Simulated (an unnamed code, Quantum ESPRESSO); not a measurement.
# 1T-SnBr2, 1 layer: simulated STM images, part 2 of 4

What would a tunnelling microscope show on 1T-SnBr2, 1 layer at either bias?

Quantum ESPRESSO 7.5; plane-wave DFT, LDA, GBRV ultrasoft pseudopotentials; geometry and cross-check by the unnamed code with PAW datasets.

So far. Step 2 (Geometry from the unnamed code): The relaxation lowers the energy by 1056 meV an atom.

## (3) Ground state

Both faces are alike, so no dipole correction is needed.

Level of this step: plane-wave DFT, LDA, GBRV ultrasoft pseudopotentials (Quantum ESPRESSO 7.5).

The input, scf.in:

```
&control
  prefix = 'scf'
  outdir = './out'
  pseudo_dir = './pseudo'
  calculation = 'scf'
  tprnfor = .true.
/
&system
  ibrav = 0
  nat = 3
  ntyp = 2
  ecutwfc = 40
  ecutrho = 200
  occupations = 'smearing'
  smearing = 'gaussian'
  degauss = 0.01
/
&electrons
  conv_thr = 1e-07
  mixing_beta = 0.4
  electron_maxstep = 120
  mixing_mode = 'local-TF'
/
ATOMIC_SPECIES
  Br  79.9040  br_lda_v1.4.uspp.F.UPF
  Sn  118.7100  sn_lda_v1.4.uspp.F.UPF
CELL_PARAMETERS angstrom
  3.53435299997590 0.00000000000000 0.00000000000000
  -1.76717649998795 3.06083948392087 0.00000000000000
  0.00000000000000 0.00000000000000 19.02671871200000
ATOMIC_POSITIONS crystal
  Br  0.666666666667 0.333333333333 0.388644954613
  Sn  -0.000000000000 0.000000000000 0.500000000000
  Br  0.333333333333 0.666666666667 0.611355045387
K_POINTS automatic
  12 12 1 0 0 0
```

Started as:

```
> OMP_NUM_THREADS=1 mpirun -n 4 pw.x -nk 4 -in scf.in > scf.out
```

The log of the run:

```text
Program PWSCF v.7.5 starts
[citation notice left out]

     Parallel version (MPI & OpenMP), running on       4 processor cores
     Number of MPI processes:                 4
     Threads/MPI process:                     1

     MPI processes distributed on     1 nodes
[...]
Current dimensions of program PWSCF are:
     Max number of different atomic species (ntypx) = 10
     Max number of k-points (npk) =  40000
     Max angular momentum in pseudopotentials (lmaxx) =  4
     Message from routine setup:
     using ibrav=0 with symmetry is DISCOURAGED, use correct ibrav instead

     K-points division:     npool     =       4
     Subspace diagonalization in iterative solution of the eigenvalue problem:
     a serial algorithm will be used

     G-vector sticks info
     --------------------
     sticks:   dense  smooth     PW     G-vecs:    dense   smooth      PW
     Sum         613     499    151                66149    47611    7945

     Using Slab Decomposition

     bravais-lattice index     =            0
     lattice parameter (alat)  =       6.6790  a.u.
     unit-cell volume          =    1389.0279 (a.u.)^3
     number of atoms/cell      =            3
     number of atomic types    =            2
     number of electrons       =        28.00
     number of Kohn-Sham states=           18
     kinetic-energy cutoff     =      40.0000  Ry
     charge density cutoff     =     200.0000  Ry
     scf convergence threshold =      1.0E-07
     mixing beta               =       0.4000
     number of iterations used =            8  local-TF  mixing
     Exchange-correlation=  SLA  PZ   NOGX NOGC
                           (   1   1   0   0   0   0   0)

     celldm(1)=   6.678959  celldm(2)=   0.000000  celldm(3)=   0.000000
     celldm(4)=   0.000000  celldm(5)=   0.000000  celldm(6)=   0.000000

     crystal axes: (cart. coord. in units of alat)
               a(1) = (   1.000000   0.000000   0.000000 )
               a(2) = (  -0.500000   0.866025   0.000000 )
               a(3) = (   0.000000   0.000000   5.383367 )

     reciprocal axes: (cart. coord. in units 2 pi/alat)
               b(1) = (  1.000000  0.577350 -0.000000 )
               b(2) = (  0.000000  1.154701  0.000000 )
               b(3) = (  0.000000 -0.000000  0.185757 )

     PseudoPot. # 1 for Br read from file:
     ./pseudo/br_lda_v1.4.uspp.F.UPF
     Pseudo is Ultrasoft + core correction, Zval =  7.0
     Generated by new atomic code, or converted to UPF format
     Using radial grid of  879 points,  6 beta functions with:
                l(1) =   0
                l(2) =   0
                l(3) =   1
                l(4) =   1
                l(5) =   2
                l(6) =   2
     Q(r) pseudized with  8 coefficients,  rinner =    1.100   1.100   1.100
                                                       1.100   1.100

     PseudoPot. # 2 for Sn read from file:
     ./pseudo/sn_lda_v1.4.uspp.F.UPF
     Pseudo is Ultrasoft + core correction, Zval = 14.0
     Generated by new atomic code, or converted to UPF format
     Using radial grid of  891 points,  6 beta functions with:
                l(1) =   0
                l(2) =   0
                l(3) =   1
                l(4) =   1
                l(5) =   2
                l(6) =   2
     Q(r) pseudized with  8 coefficients,  rinner =    1.350   1.350   1.350
                                                       1.350   1.350

     atomic species   valence    mass     pseudopotential
     Br                7.00    79.90400     Br( 1.00)
     Sn               14.00   118.71000     Sn( 1.00)

     12 Sym. Ops., with inversion, found

   Cartesian axes

     site n.     atom                  positions (alat units)
         1        Br     tau(   1) = (   0.5000000   0.2886751   2.0922184  )
         2        Sn     tau(   2) = (   0.0000000   0.0000000   2.6916834  )
         3        Br     tau(   3) = (  -0.0000000   0.5773503   3.2911485  )

     number of k points=    19  Gaussian smearing, width (Ry)=  0.0100
                       cart. coord. in units 2pi/alat
        k(    1) = (   0.0000000   0.0000000   0.0000000), wk =   0.0138889
        k(    2) = (   0.0000000   0.0962250   0.0000000), wk =   0.0833333
        k(    3) = (   0.0000000   0.1924501   0.0000000), wk =   0.0833333
        k(    4) = (   0.0000000   0.2886751   0.0000000), wk =   0.0833333
        k(    5) = (   0.0000000   0.3849002   0.0000000), wk =   0.0833333
        k(    6) = (   0.0000000   0.4811252   0.0000000), wk =   0.0833333
        k(    7) = (   0.0000000  -0.5773503   0.0000000), wk =   0.0416667
        k(    8) = (   0.0833333   0.1443376   0.0000000), wk =   0.0833333
        k(    9) = (   0.0833333   0.2405626   0.0000000), wk =   0.1666667
        k(   10) = (   0.0833333   0.3367877   0.0000000), wk =   0.1666667
[...]
k(   19) = (   0.3333333   0.5773503   0.0000000), wk =   0.0277778

     Dense  grid:    66149 G-vectors     FFT dimensions: (  32,  32, 162)

     Smooth grid:    47611 G-vectors     FFT dimensions: (  27,  27, 150)

     Initial potential from superposition of free atoms

     starting charge      26.9999, renormalised to      28.0000

     negative rho (up, down):  2.162E-04 0.000E+00
     Starting wfcs are   17 randomized atomic wfcs +    1 random wfcs

     Self-consistent Calculation

     iteration #  1     ecut=    40.00 Ry     beta= 0.40
     Davidson diagonalization with overlap
     ethr =  1.00E-02,  avg # of iterations =  5.7

     negative rho (up, down):  1.160E-07 0.000E+00

     total energy              =    -252.17183980 Ry
     estimated scf accuracy    <       0.34773539 Ry

     iteration #  2     ecut=    40.00 Ry     beta= 0.40
[...]
total energy              =    -252.06829355 Ry
     estimated scf accuracy    <       0.18196026 Ry

     iteration #  3     ecut=    40.00 Ry     beta= 0.40
[...]
total energy              =    -252.10487888 Ry
     estimated scf accuracy    <       0.01017621 Ry

     iteration #  4     ecut=    40.00 Ry     beta= 0.40
[...]
total energy              =    -252.10399576 Ry
     estimated scf accuracy    <       0.00409094 Ry

     iteration #  5     ecut=    40.00 Ry     beta= 0.40
[...]
total energy              =    -252.10389883 Ry
     estimated scf accuracy    <       0.00152666 Ry

     iteration #  6     ecut=    40.00 Ry     beta= 0.40
[...]
c_bands:  1 eigenvalues not converged
[...]
total energy              =    -252.10388399 Ry
     estimated scf accuracy    <       0.00072318 Ry

     iteration #  7     ecut=    40.00 Ry     beta= 0.40
[...]
negative rho (up, down):  2.336E-04 0.000E+00

[...]
total energy              =    -252.10414765 Ry
     estimated scf accuracy    <       0.00041851 Ry

     iteration #  8     ecut=    40.00 Ry     beta= 0.40
[...]
negative rho (up, down):  5.822E-04 0.000E+00

[...]
total energy              =    -252.10360255 Ry
     estimated scf accuracy    <       0.00123640 Ry

     iteration #  9     ecut=    40.00 Ry     beta= 0.40
[...]
negative rho (up, down):  2.849E-05 0.000E+00

[...]
total energy              =    -252.10394641 Ry
     estimated scf accuracy    <       0.00009200 Ry

     iteration # 10     ecut=    40.00 Ry     beta= 0.40
[...]
negative rho (up, down):  7.097E-05 0.000E+00

[...]
total energy              =    -252.10395622 Ry
     estimated scf accuracy    <       0.00001414 Ry

     iteration # 11     ecut=    40.00 Ry     beta= 0.40
[...]
negative rho (up, down):  6.878E-05 0.000E+00

[...]
total energy              =    -252.10395840 Ry
     estimated scf accuracy    <       0.00001082 Ry

     iteration # 12     ecut=    40.00 Ry     beta= 0.40
[...]
negative rho (up, down):  3.601E-05 0.000E+00

[...]
End of self-consistent calculation

          k = 0.0000 0.0000 0.0000 (  5977 PWs)   bands (ev):

   -22.5467 -22.5467 -22.4805 -22.4313 -22.4313 -16.5643 -16.2818  -9.6938
    -5.1307  -2.0250  -1.9911  -1.9911  -1.8980  -1.8980   1.9238   4.1870
     4.1870   4.2703

          k = 0.0000 0.0962 0.0000 (  5959 PWs)   bands (ev):

   -22.5479 -22.5404 -22.4766 -22.4358 -22.4321 -16.5118 -16.2347  -9.6201
    -5.0707  -2.6133  -2.3288  -2.0939  -1.9482  -1.6906   2.2481   3.4367
     4.0832   4.4057

          k = 0.0000 0.1925 0.0000 (  5941 PWs)   bands (ev):

   -22.5522 -22.5232 -22.4652 -22.4479 -22.4344 -16.3624 -16.1028  -9.4060
    -4.9132  -3.4971  -3.1882  -2.3412  -2.0971  -1.5834   2.0836   2.8027
     3.7936   4.6556

          k = 0.0000 0.2887 0.0000 (  5932 PWs)   bands (ev):

   -22.5593 -22.4997 -22.4644 -22.4483 -22.4376 -16.1423 -15.9142  -9.0768
    -4.8089  -4.4638  -3.9374  -2.6398  -2.2959  -1.6868   0.8680   2.9278
     3.4087   4.9821

          k = 0.0000 0.3849 0.0000 (  5934 PWs)   bands (ev):

   -22.5674 -22.4801 -22.4760 -22.4407 -22.4311 -15.8984 -15.7159  -8.6915
    -5.4649  -4.9312  -4.1359  -2.9091  -2.4834  -2.0793   0.0990   2.6598
     3.0495   4.5685

          k = 0.0000 0.4811 0.0000 (  5936 PWs)   bands (ev):

   -22.5738 -22.4912 -22.4587 -22.4428 -22.4183 -15.6980 -15.5669  -8.3622
    -6.0892  -5.2090  -4.1546  -3.0920  -2.6135  -2.5086  -0.2234   2.3536
     2.8035   4.1500

[...]
the Fermi energy is    -0.9379 ev

!    total energy              =    -252.10396086 Ry
     estimated scf accuracy    <       0.00000009 Ry
     smearing contrib. (-TS)   =      -0.00000000 Ry
     internal energy E=F+TS    =    -252.10396086 Ry

     The total energy is F=E-TS. E is the sum of the following terms:
     one-electron contribution =    -833.37701709 Ry
     hartree contribution      =     424.95473224 Ry
     xc contribution           =     -94.09226287 Ry
     ewald contribution        =     250.41058686 Ry

     convergence has been achieved in  12 iterations

     negative rho (up, down):  3.601E-05 0.000E+00

     Forces acting on atoms (cartesian axes, Ry/au):

     atom    1 type  1   force =    -0.00000000   -0.00000000    0.01751951
     atom    2 type  2   force =     0.00000000    0.00000000    0.00000000
     atom    3 type  1   force =     0.00000000    0.00000000   -0.01751951

     Total force =     0.024776     Total SCF correction =     0.000276

[...]
=------------------------------------------------------------------------------=
   JOB DONE.
=------------------------------------------------------------------------------=
```

Read from the output:

* free energy: -3430.0491 eV
* Fermi energy: -0.9379 eV

## (4) Electrostatic potential

The electrostatic potential (plot_num = 11) is written and averaged over planes.

The input, pot.in:

```
&inputpp
  prefix = 'scf'
  outdir = './out'
  filplot = 'pot.dat'
  plot_num = 11
/
```

Started as:

```
> OMP_NUM_THREADS=1 mpirun -n 4 pp.x -in pot.in > pot.out
```

The log of the run:

```text
[banner, memory and clock lines left out]
Program POST-PROC v.7.5 starts

          URL

     ./out/scf.save/

     IMPORTANT: XC functional enforced from input :
     Exchange-correlation= PZ
                           (   1   1   0   0   0   0   0)
     Any further DFT definition will be discarded
     Please, verify this is what you really want

     negative rho (up, down):  3.601E-05 0.000E+00

     Calling punch_plot, plot_num =  11
     Writing data to file  pot.dat
     Message from routine chdens:
     namelist plot not found or invalid, exiting
```

This step gave:

* slope of the potential above: 3.48e-5 eV/Å
* upper vacuum line continued to the top atoms, over the Fermi level: 5.737 eV
* slope of the potential below: 1.12e-4 eV/Å
* lower vacuum line continued to the bottom atoms, over the Fermi level: 5.738 eV
* vacuum level at the upper face over a Fermi level inside the gap: 5.737 eV
* vacuum level at the lower face over a Fermi level inside the gap: 5.737 eV

The potential energy, planar mean oscillates, so the rows of the table below give means over windows of 0.94 Å about each position, cut where the curve ends. Its maxima inside the range that stand out by 2 % of the span (Å: eV): 7.40: 8.68, 8.34: 0.0300, 10.69: 0.0300, 11.63: 8.68. Its minima: 6.81: -0.776, 7.99: -2.04, 9.51: -14.6, 11.04: -2.04, 12.21: -0.776.

Electrostatic potential energy of an electron; zero at the Fermi level, which the smearing puts inside the gap. The potential energy, planar mean by z; means over each step:

```
z (Å)  potential energy, planar mean (eV)
 0.47                                5.74
 1.41                                5.74
 2.35                                5.74
 3.29                                5.74
 4.23                                5.73
 5.17                                5.68
 6.11                                4.53
 7.05                                3.60
 7.99                               0.637
 8.93                               -7.11
 9.87                               -10.3
10.81                              -0.800
11.75                                4.59
12.69                                3.34
13.63                                5.61
14.57                                5.73
15.51                                5.74
16.45                                5.74
17.39                                5.74
18.33                                5.74
```

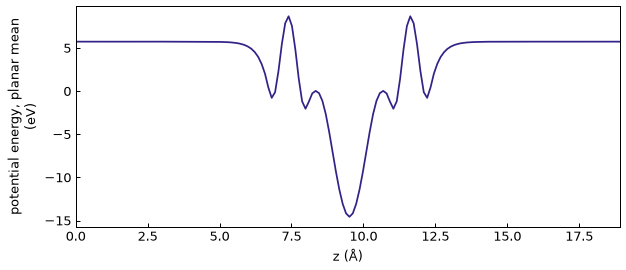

Potential energy, planar mean against z.

The vacuum is flat to 0.1 meV/Å, so its level is well defined. Inside the slab the curve depends on the local part of the pseudopotentials; only the vacuum level has a meaning of its own.

## (5) Non-self-consistent run on a denser mesh

An energy window needs more k-points and empty bands than the ground state, and tightly converged tails in the vacuum.

nscf.in is the input of step 3 with these lines changed:

```diff
@@ -1,7 +1,6 @@
 &control
-  prefix = 'scf'
+  prefix = 'nscf'
   outdir = './out'
   pseudo_dir = './pseudo'
-  calculation = 'scf'
-  tprnfor = .true.
+  calculation = 'nscf'
 /
@@ -16,5 +15,6 @@
   degauss = 0.01
+  nbnd = 21
 /
 &electrons
-  conv_thr = 1e-07
+  conv_thr = 1e-09
   mixing_beta = 0.4
@@ -22,2 +22,3 @@
   mixing_mode = 'local-TF'
+  diago_full_acc = .true.
 /
@@ -35,2 +36,2 @@
 K_POINTS automatic
-  12 12 1 0 0 0
+  24 24 1 0 0 0
```

Started as:

```
> cp -r out/scf.save out/nscf.save
> cp out/scf.xml out/nscf.xml
> OMP_NUM_THREADS=1 mpirun -n 4 pw.x -nk 1 -in nscf.in > nscf.out
```

The log of the run:

```text
[banner, memory and clock lines left out]
Program PWSCF v.7.5 starts
[citation notice left out]

[...]
Message from routine setup:
[...]
bravais-lattice index     =            0
     lattice parameter (alat)  =       6.6790  a.u.
     unit-cell volume          =    1389.0279 (a.u.)^3
     number of atoms/cell      =            3
     number of atomic types    =            2
     number of electrons       =        28.00
     number of Kohn-Sham states=           21
     kinetic-energy cutoff     =      40.0000  Ry
     charge density cutoff     =     200.0000  Ry
     Exchange-correlation=  SLA  PZ   NOGX NOGC
                           (   1   1   0   0   0   0   0)

[...]
PseudoPot. # 1 for Br read from file:
     ./pseudo/br_lda_v1.4.uspp.F.UPF
     Pseudo is Ultrasoft + core correction, Zval =  7.0
     Generated by new atomic code, or converted to UPF format
     Using radial grid of  879 points,  6 beta functions with:
                l(1) =   0
                l(2) =   0
                l(3) =   1
                l(4) =   1
                l(5) =   2
                l(6) =   2
     Q(r) pseudized with  8 coefficients,  rinner =    1.100   1.100   1.100
                                                       1.100   1.100

     PseudoPot. # 2 for Sn read from file:
     ./pseudo/sn_lda_v1.4.uspp.F.UPF
     Pseudo is Ultrasoft + core correction, Zval = 14.0
     Generated by new atomic code, or converted to UPF format
     Using radial grid of  891 points,  6 beta functions with:
                l(1) =   0
                l(2) =   0
                l(3) =   1
                l(4) =   1
                l(5) =   2
                l(6) =   2
     Q(r) pseudized with  8 coefficients,  rinner =    1.350   1.350   1.350
                                                       1.350   1.350

     atomic species   valence    mass     pseudopotential
     Br                7.00    79.90400     Br( 1.00)
     Sn               14.00   118.71000     Sn( 1.00)

     12 Sym. Ops., with inversion, found

[...]
number of k points=    61  Gaussian smearing, width (Ry)=  0.0100
[...]
Dense  grid:    66149 G-vectors     FFT dimensions: (  32,  32, 162)

     Smooth grid:    47611 G-vectors     FFT dimensions: (  27,  27, 150)

     The potential is recalculated from file :
     ./out/nscf.save/charge-density

     negative rho (up, down):  3.601E-05 0.000E+00
     Starting wfcs are   17 randomized atomic wfcs +    4 random wfcs

     Band Structure Calculation
     Davidson diagonalization with overlap

     ethr =  3.57E-12,  avg # of iterations = 59.7

     End of band structure calculation

          k = 0.0000 0.0000 0.0000 (  5977 PWs)   bands (ev):

   -22.5441 -22.5441 -22.4778 -22.4286 -22.4286 -16.5620 -16.2794  -9.6920
    -5.1289  -2.0229  -1.9888  -1.9888  -1.8957  -1.8957   1.9259   4.1889
     4.1889   4.2827   4.5217   5.2890   5.5226

          k = 0.0000 0.0481 0.0000 (  5969 PWs)   bands (ev):

   -22.5444 -22.5425 -22.4768 -22.4297 -22.4288 -16.5487 -16.2675  -9.6735
    -5.1136  -2.2699  -2.0162  -2.0154  -1.9077  -1.8146   2.0185   3.9515
     4.1627   4.3371   4.5389   5.3300   5.6290

[...]
the Fermi energy is    -0.9006 ev
     (compare with:    -0.9379 eV, computed in scf)

[...]
```

This step gave:

- Fermi energy: -0.9006 eV

[end of part 2 of 4]

[Logs are printed without paths, hosts, clocks, repeated set-up lines and the standing remarks that a program may print on its own settings, such as how far it seeks lower states.]

[Hosts, paths, dates, database ids (printed as entryN), source tags and the programs' standing remarks are cut or masked in the printed files.]

[Maps of the electrostatic potential energy from the unnamed code leave out the sawtooth potential of an applied field or a dipole correction, so their vacuum need not be flat; planar profiles and work functions include it.]
